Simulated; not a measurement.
# As2S: what a guessed cell relaxes into, part 2 of 3

The task: take a trial cell of As2S to zero force and stress.

DFT PBE, scalar-relativistic, plane waves, PAW. Earlier steps stand in the parts before.

**4. Relaxation on the finer mesh**

The end of the coarse run is made exact in the group found at a tolerance of 0.06 Å and reduced to its primitive cell.

input.yaml

```yaml
crystal:
  lattice:
    - [4.7293203063, 0.0, 0.0]
    - [-2.3646601531, 4.0957115279, 0.0]
    - [0.0, 0.0, 5.675567706]
  atoms:
    - { symbol: As, position: [0.3333333333, 0.6666666667, 0.25] }
    - { symbol: As, position: [0.6666666667, 0.3333333333, 0.75] }
    - { symbol: As, position: [0.0, 0.0, 0.0] }
    - { symbol: As, position: [0.0, 0.0, 0.5] }
    - { symbol: S, position: [0.3333333333, 0.6666666667, 0.75] }
    - { symbol: S, position: [0.6666666667, 0.3333333333, 0.25] }
basis:
  ecutwfc: 420
kpoints:
  mp_grid: { grid: [12, 12, 8] }
hamiltonian:
  xc: pbe
scf:
  occupations: { method: gaussian, width: 0.1 }
output:
  forces: true
  stress: true
  eigenvalues: true
  write_density: true
  write_potential: true
  elf: true
  volumetric_format: npy
relax:
  adjacent_minimum: "off"
  f_tol: 0.01
  max_steps: 80
  cell: { stress_tol: 0.05 }
```

On the command line:

```
$ dft run input.yaml --threads 1 --pin off --max-ram 2560MiB --backend cpu --events-out ev --progress --plain --runs-dir out
```

Output:

```text
Warning: RAYON_NUM_THREADS=1 ignored (pool sized by the plan → 1); use --threads N
Engine: dft, x86_64-unknown-linux-gnu
Pseudopotentials: kind: paw
Pseudopotential: As, paw, valence charge 15, recommended cutoff 420 eV (normal), As.paw
Pseudopotential: S, paw, valence charge 6, recommended cutoff 420 eV (normal), S.paw
Functional definition: PBE
  parameter kappa = 0.804
  parameter beta = 0.06672455060314922
  exchange = pbe_x(kappa = kappa, mu = beta*pi^2/3)
  correlation = pbe_c(beta = beta)
Crystal: 6 atoms, lattice volume = 109.935 Å³
Basis set: ecut = 420 eV, 2173 PW (Γ), exchange–correlation on 64×64×80 points (8 copies of the dense FFT grid, shifted against one another)
Bands: 44, of which v1, the nominal top of the filled ones, is band 36 counted from 1 (35 counted from 0)
Symmetry: 24 space group operations
Space group: P63/mmc (ITA 194), of the structure as read, at distance tolerance 4.8e-5 Å
k-points: 95 of 1152
Non-local potential: As, projectors of the file, l = 0: 2, l = 1: 2, l = 2: 3, l = 3: 1
Non-local potential: S, projectors of the file, l = 0: 2, l = 1: 2, l = 2: 2
PAW form: soft (Blöchl's): semilocal exchange-correlation on the pseudo side does not see the compensation charge
PAW one-centre angular grid: As, 590 points (default); XC on 64 Gauss nodes
PAW one-centre angular grid: S, 110 points (default); XC on 64 Gauss nodes
Initial density: superposition of atomic densities (neutral atoms: chi_scale 0, normalization atom), corrected by the library's trained network
Initial wavefunctions: pseudopotential atomic-orbital guess
Functional: x = pbe(κ = 0.804, μ = 0.2195149727645171), c = pbe(β = 0.06672455060314922)
SCF iter   1: F=—  HF=-21225.138027 eV  |F-HF|=—  |Δ(HF+E_count)|=         —  Δρ=2.25e-3  dr2=4.44e-3  ethr=1.77e-3  ⟨swp⟩=6.5  Hψ=15709  notcnv=0
preconditioner: auto → Kerker (q_TF=auto, 2.542 Å⁻¹)  [metal: Δε(μ)=0.005 eV  Ē_g=8.492 eV  σ=0.100 eV  W_gap=0.03  n_scr=22 (ndim 8)  ℏωp=20.0 eV  f_vac=0.000  D(μ)=3.98/eV (n_scr^D=22)]
SCF iter   2: F=—  HF=-21225.137992 eV  |F-HF|=—  |Δ(HF+E_count)|=   3.43e-5  Δρ=1.39e-3  dr2=1.91e-3  ethr=6.17e-6  ⟨swp⟩=1.9  Hψ=5197  notcnv=0
SCF iter   3: F=—  HF=-21225.138642 eV  |F-HF|=—  |Δ(HF+E_count)|=   6.49e-4  Δρ=1.81e-4  dr2=4.16e-5  ethr=2.65e-6  ⟨swp⟩=2.0  Hψ=5084  notcnv=0
SCF iter   4: F=—  HF=-21225.138754 eV  |F-HF|=—  |Δ(HF+E_count)|=   1.12e-4  Δρ=1.02e-4  dr2=1.31e-5  ethr=5.78e-8  ⟨swp⟩=2.0  Hψ=6718  notcnv=0
SCF iter   5: F=—  HF=-21225.138753 eV  |F-HF|=—  |Δ(HF+E_count)|=   4.07e-7  Δρ=2.54e-5  dr2=7.19e-7  ethr=1.82e-8  ⟨swp⟩=2.3  Hψ=5979  notcnv=0
SCF iter   6: F=-21225.138754 eV  HF=-21225.138754 eV  |F-HF|=7.45e-9  |Δ(HF+E_count)|=   8.03e-8  Δρ=7.74e-6  dr2=5.05e-8  ethr=1.39e-10  ⟨swp⟩=10.2  Hψ=26540  notcnv=0
SCF 1 converged in 6 iterations: F = -21225.138754 eV  dr2 = 5.05e-8
relax step   1: F+E_penalty+E_count = -21225.13875351 eV  Δ(F+E_penalty+E_count) = +0.000e0 eV  max|allowed force component| = 5.561e-17 eV/Å  Δτ_max = 0.0000 Å  P = -0.100 GPa  Ω = 109.935 Å³  (6 SCF iters, dr2 threshold 1.00e-7 eV, accepted)
Crystal: 6 atoms, lattice volume = 109.569 Å³
Basis set: ecut = 420 eV, 2077 PW (Γ), exchange–correlation on 64×64×80 points (8 copies of the dense FFT grid, shifted against one another)
Initial density: handed on by an earlier stage of this run
Initial wavefunctions: those handed on with the density
iter 1 solved again at ethr=4.29e-6 eV; its pass at ethr=3.10e-3 eV (dr2=3.09e-3 eV) is discarded
SCF iter   1: F=—  HF=-21225.182476 eV  |F-HF|=—  |Δ(HF+E_count)|=         —  Δρ=1.48e-3  dr2=3.12e-3  ethr=4.29e-6  ⟨swp⟩=1.7  Hψ=21755  notcnv=0
preconditioner: auto → Kerker (q_TF=auto, 2.544 Å⁻¹)  [metal: Δε(μ)=0.004 eV  Ē_g=8.523 eV  σ=0.100 eV  W_gap=0.02  n_scr=22 (ndim 8)  ℏωp=20.1 eV  f_vac=0.000  D(μ)=4.00/eV (n_scr^D=22)]
SCF iter   2: F=—  HF=-21225.182063 eV  |F-HF|=—  |Δ(HF+E_count)|=   4.13e-4  Δρ=9.00e-4  dr2=1.30e-3  ethr=4.29e-6  ⟨swp⟩=1.0  Hψ=4180  notcnv=0
SCF iter   3: F=—  HF=-21225.181778 eV  |F-HF|=—  |Δ(HF+E_count)|=   2.85e-4  Δρ=1.35e-4  dr2=3.13e-5  ethr=1.81e-6  ⟨swp⟩=2.0  Hψ=5522  notcnv=0
SCF iter   4: F=—  HF=-21225.181877 eV  |F-HF|=—  |Δ(HF+E_count)|=   9.89e-5  Δρ=7.65e-5  dr2=6.50e-6  ethr=4.35e-8  ⟨swp⟩=2.2  Hψ=7142  notcnv=0
iter 5 did not close the SCF: its close was put off for the readings that it lacked (scf_convergence_deferred on its scf_iter line)
SCF iter   5: F=-21225.181877 eV  HF=-21225.181877 eV  |F-HF|=1.69e-8  |Δ(HF+E_count)|=   2.90e-7  Δρ=1.74e-5  dr2=4.30e-7  ethr=9.03e-9  ⟨swp⟩=2.4  Hψ=6627  notcnv=0
SCF iter   6: F=-21225.181877 eV  HF=-21225.181877 eV  |F-HF|=9.79e-10  |Δ(HF+E_count)|=   7.65e-8  Δρ=4.35e-6  dr2=2.05e-8  ethr=5.97e-10  ⟨swp⟩=5.9  Hψ=26213  notcnv=0
SCF 2 converged in 6 iterations: F = -21225.181877 eV  dr2 = 2.05e-8
relax step   2: F+E_penalty+E_count = -21225.18187679 eV  Δ(F+E_penalty+E_count) = -4.312e-2 eV  max|allowed force component| = 1.419e-16 eV/Å  Δτ_max = 0.0000 Å  P = +0.407 GPa  Ω = 109.569 Å³  energy of the carried Pulay correction = +3.777e-5 eV  (6 SCF iters, dr2 threshold 6.00e-7 eV, accepted)
Crystal: 6 atoms, lattice volume = 110.813 Å³
Basis set: ecut = 420 eV, 2131 PW (Γ), exchange–correlation on 64×64×80 points (8 copies of the dense FFT grid, shifted against one another)
iter 1 solved again at ethr=4.42e-6 eV; its pass at ethr=3.10e-3 eV (dr2=3.18e-3 eV) is discarded
SCF iter   1: F=—  HF=-21225.237444 eV  |F-HF|=—  |Δ(HF+E_count)|=         —  Δρ=1.43e-3  dr2=3.05e-3  ethr=4.42e-6  ⟨swp⟩=2.0  Hψ=22716  notcnv=0
preconditioner: auto → Kerker (q_TF=auto, 2.539 Å⁻¹)  [metal: Δε(μ)=0.006 eV  Ē_g=8.490 eV  σ=0.100 eV  W_gap=0.03  n_scr=22 (ndim 8)  ℏωp=20.0 eV  f_vac=0.000  D(μ)=3.91/eV (n_scr^D=22)]
SCF iter   2: F=—  HF=-21225.237086 eV  |F-HF|=—  |Δ(HF+E_count)|=   3.58e-4  Δρ=8.67e-4  dr2=1.21e-3  ethr=4.23e-6  ⟨swp⟩=1.0  Hψ=4180  notcnv=0
SCF iter   3: F=—  HF=-21225.236881 eV  |F-HF|=—  |Δ(HF+E_count)|=   2.05e-4  Δρ=1.14e-4  dr2=1.10e-5  ethr=1.67e-6  ⟨swp⟩=2.0  Hψ=5458  notcnv=0
SCF iter   4: F=—  HF=-21225.236938 eV  |F-HF|=—  |Δ(HF+E_count)|=   5.73e-5  Δρ=6.02e-5  dr2=2.69e-6  ethr=1.52e-8  ⟨swp⟩=2.0  Hψ=7654  notcnv=0
iter 5 did not close the SCF: its close was put off for the readings that it lacked (scf_convergence_deferred on its scf_iter line)
SCF iter   5: F=-21225.236938 eV  HF=-21225.236938 eV  |F-HF|=2.07e-7  |Δ(HF+E_count)|=   7.49e-8  Δρ=1.93e-5  dr2=5.28e-7  ethr=3.74e-9  ⟨swp⟩=3.0  Hψ=7569  notcnv=0
SCF iter   6: F=-21225.236938 eV  HF=-21225.236938 eV  |F-HF|=1.97e-8  |Δ(HF+E_count)|=   4.20e-8  Δρ=4.17e-6  dr2=3.10e-8  ethr=7.33e-10  ⟨swp⟩=6.0  Hψ=29418  notcnv=0
SCF 3 converged in 6 iterations: F = -21225.236938 eV  dr2 = 3.10e-8
relax step   3: F+E_penalty+E_count = -21225.23693826 eV  Δ(F+E_penalty+E_count) = -5.506e-2 eV  max|allowed force component| = 6.785e-17 eV/Å  Δτ_max = 0.0000 Å  P = -0.309 GPa  Ω = 110.813 Å³  energy of the carried Pulay correction = -1.265e-4 eV  (6 SCF iters, dr2 threshold 6.00e-7 eV, accepted)
[... 11 lines left out ...]
relax step   4: F+E_penalty+E_count = -21225.22283752 eV  Δ(F+E_penalty+E_count) = +1.410e-2 eV  max|allowed force component| = 1.480e-16 eV/Å  Δτ_max = 0.0000 Å  P = +2.871 GPa  Ω = 107.942 Å³  energy of the carried Pulay correction = +2.178e-4 eV  (6 SCF iters, dr2 threshold 6.00e-7 eV, rejected (line search))
[... 16 lines left out ...]
relax step   5: F+E_penalty+E_count = -21225.26189635 eV  Δ(F+E_penalty+E_count) = -2.496e-2 eV  max|allowed force component| = 3.715e-17 eV/Å  Δτ_max = 0.0000 Å  P = -1.091 GPa  Ω = 112.684 Å³  energy of the carried Pulay correction = -3.695e-4 eV  (10 SCF iters, accepted)
[... 12 lines left out ...]
relax step   6: F+E_penalty+E_count = -21225.26767554 eV  Δ(F+E_penalty+E_count) = -5.779e-3 eV  max|allowed force component| = 7.401e-17 eV/Å  Δτ_max = 0.0000 Å  P = -0.114 GPa  Ω = 111.200 Å³  energy of the carried Pulay correction = -1.862e-4 eV  (6 SCF iters, dr2 threshold 6.00e-7 eV, accepted)
[... 12 lines left out ...]
relax step   7: F+E_penalty+E_count = -21225.26777070 eV  Δ(F+E_penalty+E_count) = -9.516e-5 eV  max|allowed force component| = 5.556e-17 eV/Å  Δτ_max = 0.0000 Å  P = -0.005 GPa  Ω = 111.029 Å³  energy of the carried Pulay correction = -1.649e-4 eV  (6 SCF iters, dr2 threshold 4.14e-8 eV, accepted)
Basis set: ecut = 420 eV, 2171 PW (Γ), exchange–correlation on 72×72×72 points (8 copies of the dense FFT grid, shifted against one another)
Initial wavefunctions: pseudopotential atomic-orbital guess (no wavefunctions were taken with the density)
iter 1 solved again at ethr=1.19e-8 eV; its pass at ethr=3.10e-3 eV (dr2=8.59e-6 eV) is discarded
SCF iter   1: F=—  HF=-21225.268105 eV  |F-HF|=—  |Δ(HF+E_count)|=         —  Δρ=6.36e-5  dr2=3.24e-7  ethr=1.19e-8  ⟨swp⟩=3.0  Hψ=25954  notcnv=0
SCF iter   2: F=—  HF=-21225.268152 eV  |F-HF|=—  |Δ(HF+E_count)|=   4.69e-5  Δρ=3.36e-5  dr2=9.90e-8  ethr=4.51e-10  ⟨swp⟩=2.0  Hψ=7014  notcnv=0
SCF iter   3: F=—  HF=-21225.268155 eV  |F-HF|=—  |Δ(HF+E_count)|=   3.03e-6  Δρ=3.46e-6  dr2=1.50e-9  ethr=1.38e-10  ⟨swp⟩=2.0  Hψ=7620  notcnv=0
SCF iter   4: F=—  HF=-21225.268155 eV  |F-HF|=—  |Δ(HF+E_count)|=   2.07e-8  Δρ=7.67e-7  dr2=3.70e-10  ethr=2.08e-12  ⟨swp⟩=2.0  Hψ=7625  notcnv=0
iter 5 did not close the SCF: its close was put off for the readings that it lacked (scf_convergence_deferred on its scf_iter line)
SCF iter   5: F=-21225.268155 eV  HF=-21225.268155 eV  |F-HF|=7.28e-12  |Δ(HF+E_count)|=  5.02e-10  Δρ=1.27e-7  dr2=1.91e-11  ethr=1.00e-12  ⟨swp⟩=2.0  Hψ=5684  notcnv=0
SCF iter   6: F=-21225.268155 eV  HF=-21225.268155 eV  |F-HF|=7.28e-12  |Δ(HF+E_count)|=  7.28e-12  Δρ=3.98e-8  dr2=2.34e-12  ethr=1.00e-12  ⟨swp⟩=3.9  Hψ=16011  notcnv=0
SCF 8 converged in 6 iterations: F = -21225.268155 eV  dr2 = 2.34e-12
relax step   8: F+E_penalty+E_count = -21225.26815466 eV  Δ(F+E_penalty+E_count) = -3.840e-4 eV  max|allowed force component| = 5.570e-17 eV/Å  Δτ_max = 0.0000 Å  P = +0.002 GPa  Ω = 111.029 Å³  stress off target by 6.96e-3 GPa  SCF on the basis re-selected at this cell (its energy is not comparable with the rows above)  (6 SCF iters)
basis re-selected at this cell: Δ(F+E_penalty+E_count) = -3.840e-4 eV, ΔP = +0.008 GPa vs the last step (what re-selecting the basis moved, of the pressure what is left beyond the Pulay correction that the steps carried, after the strain that the cell walked since its last selection, with what the two solves' SCF thresholds leave and, on support functions, any second-order correction that the steps lacked; it is no measure of the basis error at this ecutwfc). The dense FFT grid was sized anew with the basis: this SCF ran on 36×36×36 points, the steps before it on 32×32×40, so part of this shift can come from that change (see relax.cell in the input reference). This SCF's stress stands 6.96e-3 GPa from its target on what of the cell is left free (relax.cell.stress_tol is 5.00e-2 GPa) and its largest allowed force component is 5.57e-17 eV/Å (relax.f_tol is 1.00e-2 eV/Å): within both
SCF converged after 6 iterations
Free energy (F): -21225.268155 eV
Harris-Foulkes:  -21225.268155 eV  (|F-HF|=7.28e-12)
Internal energy: -21225.248466 eV  (E = F + TS)
E sigma→0 (E₀):  -21225.258310 eV
Entropy (-TS):   -0.019689 eV (-3.281 meV/atom)
Fermi energy:    11.054752 eV
--- Per-component energies (eV) ---
  E_band       = -857.810264
  E_kinetic    = 616.032822
  E_local      = -6602.606358  (includes V_loc(G=0)·N_el)
  E_nonlocal   = -2625.905209
  E_hartree    = 3658.661510
  E_xc         = -508.993366
  E_vxc        = -488.918018  (∫ρ·V_xc dr)
  E_paw        = -8535.991350  (= ΣΔE_a)
  E_vpaw       = 926.263531  (= ΣTr[D̂ρ^β])
  E_aug_tail   = 0.000036  (compensation charges beyond the density's cutoff)
  E_ewald      = -7226.446551
  E_smearing   = -0.019689  (= −TS)
  E_closure    = 0.000000  (closes the sum)
  Σ components = -21225.268155   (vs F -21225.268155, Δ=0.00e0)
--- Forces (eV/Å), atoms counted from 1 ---
  atom   1  As     0.00000000     0.00000000    -0.00000000
  atom   2  As    -0.00000000    -0.00000000     0.00000000
  atom   3  As    -0.00000000    -0.00000000     0.00000000
  atom   4  As     0.00000000    -0.00000000    -0.00000000
  atom   5  S     -0.00000000    -0.00000000     0.00000000
  atom   6  S      0.00000000     0.00000000    -0.00000000
  max |Σ_I F_I| component: 1.88e-17 eV/Å
--- Stress (GPa, compression-positive) ---
        0.000262      -0.000000       0.000000
       -0.000000       0.000262       0.000000
        0.000000       0.000000       0.006959
  P = ⅓ Tr σ = 0.0025 GPa (0.025 kbar)
--- Band table (eV; the first three rows and the last of 95) ---
  k-point 0: bands = ["-25.4436", "-25.4425", "-25.4425", "-25.4424", "-25.4406", "-25.4406", "-25.4377", "-25.4377", "-25.4373", "-25.4373", "-25.1262", "-25.0841", "-25.0841", "-25.0732", "-25.0732", "-25.0694", "-25.0694", "-25.0495", "-25.0495", "-25.0165", "-4.5557", "-1.6819", "0.2142", "0.5000", "1.5153", "3.0481", "5.9156", "5.9156", "6.1596", "6.3899", "6.3899", "7.0352", "7.1084", "8.4907", "8.4907", "11.0690", "11.0690", "11.3132", "11.3132", "14.3357", "15.0557", "15.0557", "15.2782", "15.2782"]
  k-point 1: bands = ["-25.4435", "-25.4425", "-25.4425", "-25.4424", "-25.4407", "-25.4407", "-25.4377", "-25.4377", "-25.4373", "-25.4373", "-25.1221", "-25.0828", "-25.0828", "-25.0730", "-25.0730", "-25.0695", "-25.0695", "-25.0509", "-25.0509", "-25.0207", "-4.4833", "-1.8378", "0.2545", "0.2617", "1.9024", "2.8192", "5.7662", "5.9789", "5.9789", "6.4627", "6.4627", "7.4156", "7.8898", "8.3438", "8.3438", "10.1587", "10.1587", "12.2674", "12.2674", "13.4797", "14.9659", "14.9659", "15.6802", "15.6802"]
  k-point 2: bands = ["-25.4434", "-25.4425", "-25.4423", "-25.4423", "-25.4409", "-25.4409", "-25.4376", "-25.4376", "-25.4373", "-25.4373", "-25.1102", "-25.0790", "-25.0790", "-25.0726", "-25.0726", "-25.0699", "-25.0699", "-25.0546", "-25.0546", "-25.0326", "-4.2678", "-2.2836", "0.1050", "0.3832", "2.2598", "2.3454", "5.7823", "6.1651", "6.1651", "6.6714", "6.6714", "7.9835", "7.9835", "8.3374", "9.2215", "9.2317", "9.2317", "11.8229", "13.2877", "13.2877", "14.5427", "14.9303", "14.9303", "16.1656"]
  k-point 94: bands = ["-25.4430", "-25.4430", "-25.4415", "-25.4415", "-25.4414", "-25.4414", "-25.4376", "-25.4376", "-25.4373", "-25.4373", "-25.0714", "-25.0714", "-25.0713", "-25.0713", "-25.0712", "-25.0712", "-25.0670", "-25.0670", "-25.0669", "-25.0669", "-2.2401", "-2.2401", "-0.5147", "-0.5147", "-0.3621", "-0.3621", "7.3540", "7.3540", "7.9686", "7.9686", "8.0513", "8.0513", "8.9745", "8.9745", "10.3355", "10.3355", "11.0969", "11.0969", "12.7010", "12.7010", "13.3042", "13.3042", "14.4013", "14.4013"]
--- Relaxed structure (7 steps of the walk, 6 accepted, 1 SCFs on fresh bases) ---
  F+E_penalty+E_count = -21225.26815466 eV   max|allowed force component| = 5.570e-17 eV/Å   (the final SCF, on the basis selected at the relaxed cell)
  cell:  # Å, volume = 111.0295 Å³
    - [4.907771810243686, -2.995666591258096e-11, 0.0]
    - [-2.453885905095899, 4.250255063663151, 0.0]
    - [0.0, 0.0, 5.32278457954109]
  atoms:
    - { symbol: As, position: [0.33333333333333337, 0.6666666666666666, 0.25000000000000006] }
    - { symbol: As, position: [0.6666666666666667, 0.33333333333333337, 0.7500000000000001] }
    - { symbol: As, position: [-3.59653207795472e-35, 4.462294909413307e-34, 8.836900242078494e-37] }
    - { symbol: As, position: [-2.4876634240287956e-34, -3.4630543369626475e-34, 0.5000000000000001] }
    - { symbol: S, position: [0.33333333333333337, 0.6666666666666666, 0.7500000000000001] }
    - { symbol: S, position: [0.6666666666666667, 0.33333333333333337, 0.25000000000000006] }
```

Run time: 60 s. Hardware: 1 thread of AMD EPYC 9R45 (Zen 5), shared host; peak memory 0.67 GiB.

Step by step:

```
step  energy from step 1 (eV/cell)  largest force component (eV/Å)  pressure (GPa)  volume (Å³)
   1                        0.0000                          0.0000           -0.10       109.94
   2                       -0.0431                          0.0000            0.41       109.57
   3                       -0.0982                          0.0000           -0.31       110.81
   4                       -0.0841                          0.0000            2.87       107.94
   5                       -0.1231                          0.0000           -1.09       112.68
   6                       -0.1289                          0.0000           -0.11       111.20
   7                       -0.1290                          0.0000           -0.01       111.03
   8                       -0.1294                          0.0000            0.00       111.03
```

Step 1 is the start. Step 8 repeats the geometry before it on a plane-wave basis chosen anew for that cell, so its energy need not be comparable with the rows above. Step 4 was tried and not accepted.

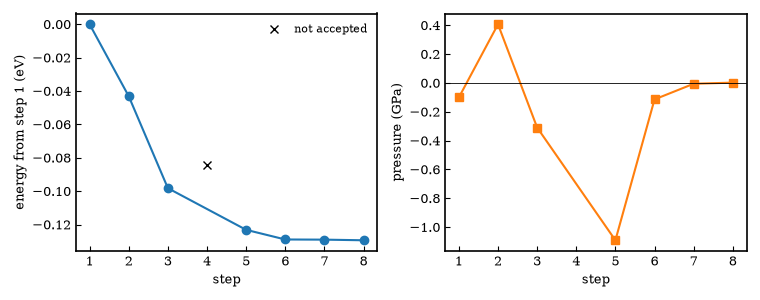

Energy and pressure along the relaxation.

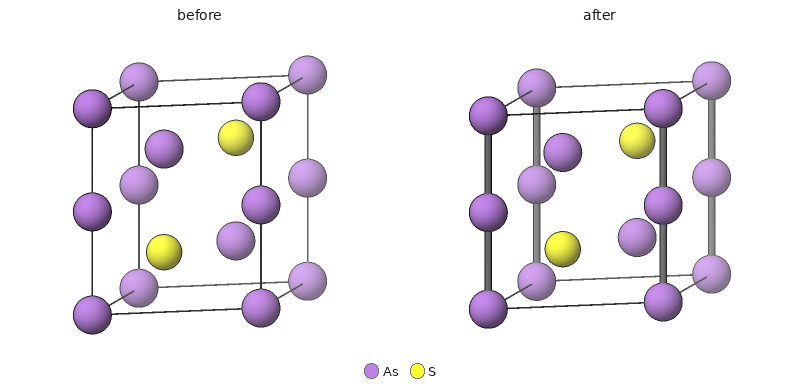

The structure before (left) and after (right) the relaxation, drawn at the same scale.

|  | before | after | change |
| --- | --- | --- | --- |
| a (Å) | 4.729 | 4.908 | +3.8 % |
| b (Å) | 4.729 | 4.908 | +3.8 % |
| c (Å) | 5.676 | 5.323 | -6.2 % |
| volume (Å³/atom) | 18.32 | 18.50 | +1.0 % |
| shortest distance (Å) | 2.730 | 2.661 | -2.5 % |
| space group (0.01 Å) | P6_3/mmc | P6_3/mmc | same |

The run keeps the 24 symmetry operations of the start, so it could not have lowered the symmetry.

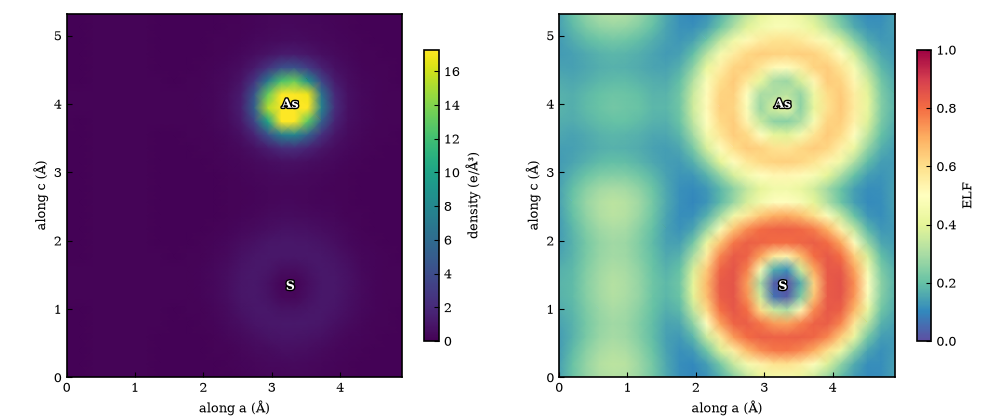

Density (left) and ELF (right) in a lattice plane of the grid's cell (edges 4.91 and 5.32 Å, at 0.333 of the third edge), which holds As and S. Only atoms in the plane are labelled; the density scale stops at 17.27 e/Å³. Both are smooth fields of the valence electrons: close to the nuclei they are not physical.

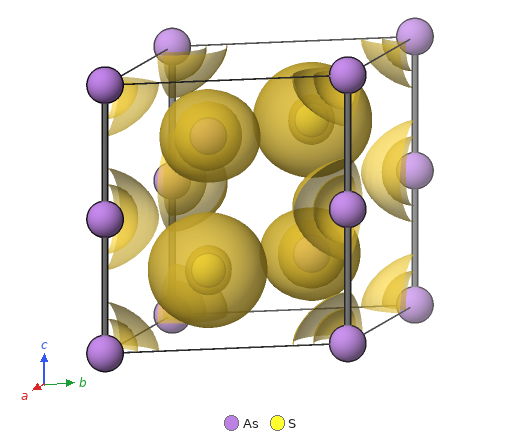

Surface of ELF = 0.60, drawn in one cell.

Maxima of ELF outside the ion cores: 0.88 in the shell around S, 0.7 Å from S; 0.66 in the shell around As, 0.9 Å from As.

(Continued in part 3 of 3.)
